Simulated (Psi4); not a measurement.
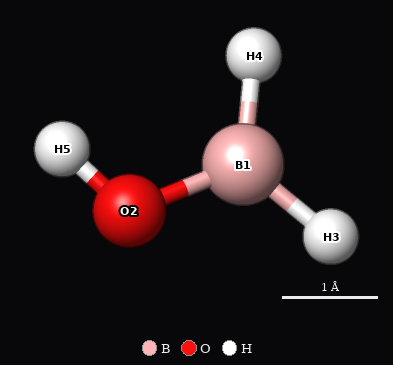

*The structure as given in the input (ball-and-stick view, seen at a tilt; atoms are numbered from 1 in the order of the input).*

## BH$_{3}$O: geometry relaxation (part 1 of 4)

The run: geometry relaxation of BH$_{3}$O, SMILES BO. Method and program: HF/6-31+G*, RHF (Psi4 1.11).

The geometry comes from this level: PBE0-D4/def2-TZVP.

The input (job.dat)
```
memory 1600 MB

molecule {
  0 1
  B     -0.226600    -0.352800     0.074700
  O      0.413500     0.801800     0.345900
  H     -0.820300    -0.865500     0.977800
  H     -0.190600    -0.828900    -1.028100
  H      0.874000     1.171800    -0.411700
  symmetry c1
}

set {
  geom_maxiter 60
}

optimize('scf/6-31+G*')
```

Hardware: 1 thread of AMD EPYC (Zen 3), 192 GiB of memory available, shared host.

Launch command:
```bash
psi4 -i job.dat -o job.out -n 1
```

Log
```
Psi4 1.11 release

gradient() will perform analytic gradient computation.

   => Loading Basis Set <=

    Name: 6-31+G*
    Role: ORBITAL
    Keyword: BASIS

         ---------------------------------------------------------
                                   SCF
                              RHF Reference
                        1 Threads,   1525 MiB Core
         ---------------------------------------------------------

  ==> Geometry <==

    Molecular point group: c1
    Full point group: C1

    Geometry (in Angstrom), charge = 0, multiplicity = 1:

       Center              X                  Y                   Z               Mass
    ------------   -----------------  -----------------  -----------------  -----------------
         B           -0.359184846875    -0.633006330448    -0.121432966498    11.009305360000
         O            0.280915153125     0.521593669552     0.149767033502    15.994914619570
         H           -0.952884846875    -1.145706330448     0.781667033502     1.007825032230
         H           -0.323184846875    -1.109106330448    -1.224232966498     1.007825032230
         H            0.741415153125     0.891593669552    -0.607832966498     1.007825032230

  Running in c1 symmetry.

  Rotational constants: A =      5.75292  B =      1.02334  C =      0.86880 [cm^-1]
  Rotational constants: A = 172468.14019  B =  30678.93992  C =  26045.85665 [MHz]
  Nuclear repulsion =   30.404687954616726

  Charge       = 0
  Multiplicity = 1
  Electrons    = 16
  Nalpha       = 8
  Nbeta        = 8

  ==> Algorithm <==

  SCF Algorithm Type is DF.
  DIIS enabled.
  MOM disabled.
  Fractional occupation disabled.
  Guess Type is SAD.
  Energy threshold   = 1.00e-08
  Density threshold  = 1.00e-08
  Integral threshold = 1.00e-12

  ==> Primary Basis <==

  Basis Set: 6-31+G*
    Blend: 6-31+G*
    Number of shells: 22
    Number of basis functions: 44
    Number of Cartesian functions: 44
    Spherical Harmonics?: false
    Max angular momentum: 2

   => Loading Basis Set <=

    Name: (6-31+G* AUX)
    Role: JKFIT
    Keyword: DF_BASIS_SCF

  ==> Integral Setup <==

  DFHelper Memory: AOs need 0.005 GiB; user supplied 1.118 GiB.
  SCF_SUBTYPE=INCORE selected. In-core MEM_DF algorithm will be used.
  Using in-core AOs.

  ==> MemDFJK: Density-Fitted J/K Matrices <==

    J tasked:                   Yes
    K tasked:                   Yes
    wK tasked:                   No
    Memory [MiB]:              1144
    Algorithm:                 Core
    Schwarz Cutoff:           1E-12
    Mask sparsity (%):       0.0000
    Fitting Condition:        1E-10

   => Auxiliary Basis Set <=

  Basis Set: (6-31+G* AUX)
    Blend: HEAVY-AUG-CC-PVDZ-JKFIT
    Number of shells: 83
    Number of basis functions: 277
    Number of Cartesian functions: 277
    Spherical Harmonics?: false
    Max angular momentum: 3

  Minimum eigenvalue in the overlap matrix is 4.1832481371E-03.
  Reciprocal condition number of the overlap matrix is 5.8804891673E-04.
    Using symmetric orthogonalization.

  ==> Pre-Iterations <==

  SCF Guess: Superposition of Atomic Densities via on-the-fly atomic UHF (no occupation information).

   -------------------------
    Irrep   Nso     Nmo
   -------------------------
     A         44      44
   -------------------------
    Total      44      44
   -------------------------

  ==> Iterations <==

                           Total Energy        Delta E     RMS |[F,P]|

   @DF-RHF iter SAD:  -100.44224091481823   -1.00442e+02   0.00000e+00
   @DF-RHF iter   1:  -101.25960265826065   -8.17362e-01   9.07509e-03 ADIIS/DIIS
   @DF-RHF iter   2:  -101.30241427104980   -4.28116e-02   5.79184e-03 ADIIS/DIIS
   @DF-RHF iter   3:  -101.32485781457936   -2.24435e-02   6.38624e-04 ADIIS/DIIS
   @DF-RHF iter   4:  -101.32531492708870   -4.57113e-04   1.12688e-04 ADIIS/DIIS
   @DF-RHF iter   5:  -101.32533793016366   -2.30031e-05   2.69855e-05 DIIS
   @DF-RHF iter   6:  -101.32533979581537   -1.86565e-06   6.97708e-06 DIIS
   @DF-RHF iter   7:  -101.32533994430166   -1.48486e-07   2.03940e-06 DIIS
   @DF-RHF iter   8:  -101.32533995610787   -1.18062e-08   3.60169e-07 DIIS
   @DF-RHF iter   9:  -101.32533995649720   -3.89335e-10   7.04569e-08 DIIS
   @DF-RHF iter  10:  -101.32533995651008   -1.28750e-11   1.25035e-08 DIIS
   @DF-RHF iter  11:  -101.32533995651072   -6.39488e-13   2.20818e-09 DIIS
  Energy and wave function converged.

  ==> Post-Iterations <==

    Orbital Energies [Eh]
    ---------------------

    Doubly Occupied:

       1A    -20.599156     2A     -7.626654     3A     -1.381828
       4A     -0.775831     5A     -0.652858     6A     -0.578884
       7A     -0.545792     8A     -0.465093

    Virtual:

       9A      0.058679    10A      0.062451    11A      0.083361
      12A      0.089739    13A      0.179986    14A      0.240837
      15A      0.260826    16A      0.295138    17A      0.309715
      18A      0.323906    19A      0.381876    20A      0.445503
      21A      0.458216    22A      0.711209    23A      0.731016
      24A      0.792940    25A      1.082976    26A      1.143678
      27A      1.174163    28A      1.340274    29A      1.376768
      30A      1.433296    31A      1.458821    32A      1.533268
      33A      1.537861    34A      1.663674    35A      1.870204
      36A      1.986004    37A      2.069840    38A      2.206801
      39A      2.525508    40A      2.576021    41A      2.861133
      42A      3.210736    43A      3.863265    44A      4.335440

    Final Occupation by Irrep:
              A
    DOCC [     8 ]
    NA   [     8 ]
    NB   [     8 ]

  @DF-RHF Final Energy:  -101.32533995651072

   => Energetics <=

    Nuclear Repulsion Energy =             30.4046879546167261
    One-Electron Energy =                -198.2078649843537903
    Two-Electron Energy =                  66.4778370732263539
    Total Energy =                       -101.3253399565107173

Computation Completed

Properties will be evaluated at   0.000000,   0.000000,   0.000000 [a0]

Properties computed using the SCF density matrix

 Multipole Moments:

 ------------------------------------------------------------------------------------
     Multipole            Electronic (a.u.)      Nuclear  (a.u.)        Total (a.u.)
 ------------------------------------------------------------------------------------

 L = 1.  Multiply by 2.5417464519 to convert [e a0] to [Debye]
 Dipole X            :          0.3997818           -0.1573340            0.2424478
 Dipole Y            :          0.7534242           -0.6718001            0.0816241
 Dipole Z            :          0.2348810           -0.8681921           -0.6333110
 Magnitude           :                                                    0.6830273

 ------------------------------------------------------------------------------------

	total time  =          1 seconds =       0.02 minutes

         ------------------------------------------------------------
                                   SCF GRAD
         ------------------------------------------------------------

  ==> Geometry <==

    Molecular point group: c1
    Full point group: C1

    Geometry (in Angstrom), charge = 0, multiplicity = 1:

       Center              X                  Y                   Z               Mass
    ------------   -----------------  -----------------  -----------------  -----------------
         B           -0.359184846875    -0.633006330448    -0.121432966498    11.009305360000
         O            0.280915153125     0.521593669552     0.149767033502    15.994914619570
         H           -0.952884846875    -1.145706330448     0.781667033502     1.007825032230
         H           -0.323184846875    -1.109106330448    -1.224232966498     1.007825032230
         H            0.741415153125     0.891593669552    -0.607832966498     1.007825032230

  Nuclear repulsion =   30.404687954616726

  ==> Basis Set <==

  Basis Set: 6-31+G*
    Blend: 6-31+G*
    Number of shells: 22
    Number of basis functions: 44
    Number of Cartesian functions: 44
    Spherical Harmonics?: false
    Max angular momentum: 2

  ==> DFJKGrad: Density-Fitted SCF Gradients <==

    Gradient:                    1
    J tasked:                  Yes
    K tasked:                  Yes
    wK tasked:                  No
    Integrals threads:           1
    Memory [MiB]:             1144
    Schwarz Cutoff:          1E-12
    Fitting Condition:       1E-10

   => Auxiliary Basis Set <=

  Basis Set: (6-31+G* AUX)
    Blend: HEAVY-AUG-CC-PVDZ-JKFIT
    Number of shells: 83
    Number of basis functions: 277
    Number of Cartesian functions: 277
    Spherical Harmonics?: false
    Max angular momentum: 3

  -Total Gradient:
     Atom            X                  Y                   Z
    ------   -----------------  -----------------  -----------------
       1        0.001686163583     0.001264843424    -0.003066994985
       2       -0.006931367490    -0.003711933844     0.015285163372
       3       -0.001561087357    -0.000677146986     0.003794036377
       4        0.000215676484    -0.001200670151    -0.003154604083
       5        0.006590614780     0.004324907557    -0.012857600681

	total time  =          0 seconds =       0.00 minutes

    			-----------------------------------------

    			 OPTKING 3.0: for geometry optimizations

    			        with contributions from

    			-----------------------------------------

	                            ===> Fragment 1 <==

	 Z (Atomic Numbers)          Masses                          Geom
	       5.000000            11.009305         -0.67876099 -1.19620860 -0.22947505
	       8.000000            15.994915          0.53085270  0.98566918  0.28301868
	       1.000000             1.007825         -1.80069139 -2.16507118  1.47713661
	       1.000000             1.007825         -0.61073085 -2.09590721 -2.31346502
	       1.000000             1.007825          1.40107158  1.68486785 -1.14863784

	 - Coordinate -           - BOHR/RAD -       - ANG/DEG -
	 R(1,2)           =         2.546842           1.347731
	 R(1,3)           =         2.260519           1.196215
	 R(1,4)           =         2.270925           1.201722
	 R(2,5)           =         1.815434           0.960686
	 B(1,2,5)         =         1.981141         113.511001
	 B(2,1,3)         =         2.038667         116.807011
	 B(2,1,4)         =         2.105799         120.653388
	 B(3,1,4)         =         2.138719         122.539599
	 D(3,1,2,5)       =         3.141557         179.997976
	 D(4,1,2,5)       =         0.000223           0.012779

	        --- Internal Coordinate Step in ANG or DEG, aJ/ANG or AJ/DEG ---
	-------------------------------------------------------------------------------
	           Coordinate      Previous         Force          Change          New
	           ----------      --------        ------          ------        ------
	               R(1,2)       1.34773       -0.00702       -0.00081       1.34692
	               R(1,3)       1.19622       -0.03237       -0.00832       1.18790
	               R(1,4)       1.20172       -0.02782       -0.00726       1.19446
	               R(2,5)       0.96069       -0.12329       -0.01430       0.94639
	             B(1,2,5)     113.51100        0.00026        1.21586     114.72686
	             B(2,1,3)     116.80701        0.00015        0.68072     117.48773
	             B(2,1,4)     120.65339       -0.00006       -0.26467     120.38872
	             B(3,1,4)     122.53960       -0.00009       -0.41609     122.12351
	           D(3,1,2,5)     179.99798        0.00000        0.03993     180.03791
	           D(4,1,2,5)       0.01278       -0.00000       -0.04790      -0.03512
	-------------------------------------------------------------------------------

	                                 ==> Convergence Check <==

	Measures of convergence in internal coordinates in au.

	Criteria marked as inactive (o), active & met (*), and active & unmet ( ).

	----------------------------------------------------------------------------------------------~
	   Step    Total Energy     Delta E     Max Force     RMS Force      Max Disp      RMS Disp   ~
	----------------------------------------------------------------------------------------------~
	  Convergence Criteria     1.00e-06 *    3.00e-04 *             o    1.20e-03 *             o~
	----------------------------------------------------------------------------------------------~
	     1    -101.32533996   -1.01e+02      1.50e-02      5.18e-03 o    2.70e-02      1.35e-02 o  ~
	----------------------------------------------------------------------------------------------

Next Geometry in Ang
	Fragment 1 (Ang)

	    B  -0.3595076979  -0.6338694900  -0.1203847292
	    O   0.2834548896   0.5207773350   0.1395819538
	    H  -0.9507030950  -1.1455947917   0.7738919577
	    H  -0.3268838323  -1.1103941739  -1.2151857944
	    H   0.7407155013   0.8944494684  -0.5999682203

    Structure for next step:
    Molecular point group: c1
    Full point group: C1

    Geometry (in Angstrom), charge = 0, multiplicity = 1:

    B           -0.360667769298    -0.633174553110    -0.115650407210
    O            0.282294818222     0.521472271845     0.144316275788
    H           -0.951863166424    -1.144899854829     0.778626279689
    H           -0.328043903749    -1.109699237022    -1.210451472363
    H            0.739555429878     0.895144405328    -0.595233898292

gradient() will perform analytic gradient computation.

  ==> Geometry <==

    Molecular point group: c1
    Full point group: C1

    Geometry (in Angstrom), charge = 0, multiplicity = 1:

       Center              X                  Y                   Z               Mass
    ------------   -----------------  -----------------  -----------------  -----------------
         B           -0.360667769298    -0.633174553110    -0.115650407210    11.009305360000
         O            0.282294818222     0.521472271845     0.144316275788    15.994914619570
         H           -0.951863166424    -1.144899854829     0.778626279689     1.007825032230
         H           -0.328043903749    -1.109699237022    -1.210451472363     1.007825032230
         H            0.739555429878     0.895144405328    -0.595233898292     1.007825032230

  Running in c1 symmetry.

  Rotational constants: A =      5.89887  B =      1.02292  C =      0.87175 [cm^-1]
  Rotational constants: A = 176843.78240  B =  30666.45148  C =  26134.47796 [MHz]
  Nuclear repulsion =   30.519320818004466

  Charge       = 0
  Multiplicity = 1
  Electrons    = 16
  Nalpha       = 8
  Nbeta        = 8

  ==> Algorithm <==

  SCF Algorithm Type is DF.
  DIIS enabled.
  MOM disabled.
  Fractional occupation disabled.
  Guess Type is READ.
  Energy threshold   = 1.00e-08
  Density threshold  = 1.00e-08
  Integral threshold = 1.00e-12

   => Loading Basis Set <=

    Name: 6-31+G*
    Role: ORBITAL
    Keyword: BASIS

  Reading orbitals from file s0/job.default.3933796.180.npy, no projection.

   => Auxiliary Basis Set <=

  Basis Set: (6-31+G* AUX)
    Blend: HEAVY-AUG-CC-PVDZ-JKFIT
    Number of shells: 83
    Number of basis functions: 277
    Number of Cartesian functions: 277
    Spherical Harmonics?: false
    Max angular momentum: 3

  Minimum eigenvalue in the overlap matrix is 4.1843506209E-03.
  Reciprocal condition number of the overlap matrix is 5.8718040276E-04.
    Using symmetric orthogonalization.

  ==> Pre-Iterations <==

  SCF Guess: Orbitals guess was supplied from a previous computation.

   -------------------------------------------------------
    Irrep   Nso     Nmo     Nalpha   Nbeta   Ndocc  Nsocc
   -------------------------------------------------------
     A         44      44       8       8       8       0
   -------------------------------------------------------
    Total      44      44       8       8       8       0
   -------------------------------------------------------

  ==> Iterations <==

                           Total Energy        Delta E     RMS |[F,P]|

   @DF-RHF iter   0:  -101.33813042606775   -1.01338e+02   6.47925e-04
   @DF-RHF iter   1:  -101.32564246203246    1.24880e-02   9.69778e-05 DIIS
   @DF-RHF iter   2:  -101.32565416756016   -1.17055e-05   2.72043e-05 DIIS
   @DF-RHF iter   3:  -101.32565524506563   -1.07751e-06   1.36759e-05 DIIS
   @DF-RHF iter   4:  -101.32565548209173   -2.37026e-07   4.36795e-06 DIIS
   @DF-RHF iter   5:  -101.32565551651176   -3.44200e-08   9.39549e-07 DIIS
   @DF-RHF iter   6:  -101.32565551927996   -2.76820e-09   1.68368e-07 DIIS
   @DF-RHF iter   7:  -101.32565551936369   -8.37304e-11   4.10867e-08 DIIS
   @DF-RHF iter   8:  -101.32565551936845   -4.76064e-12   1.05520e-08 DIIS
   @DF-RHF iter   9:  -101.32565551936896   -5.11591e-13   2.91305e-09 DIIS
  Energy and wave function converged.

  ==> Post-Iterations <==

    Final Occupation by Irrep:
              A
    DOCC [     8 ]
    NA   [     8 ]
    NB   [     8 ]

  @DF-RHF Final Energy:  -101.32565551936896

   => Energetics <=

    Nuclear Repulsion Energy =             30.5193208180044664
    One-Electron Energy =                -198.4231789184016748
    Two-Electron Energy =                  66.5782025810282363
    Total Energy =                       -101.3256555193689650

Computation Completed

Properties will be evaluated at   0.000000,   0.000000,   0.000000 [a0]

Properties computed using the SCF density matrix
```

The Psi4 run behind this (5 atoms in its input) took 6.3 s of wall time on one thread of AMD EPYC 7R43 (Zen 3). The machine was shared with other jobs, which can slow a run.
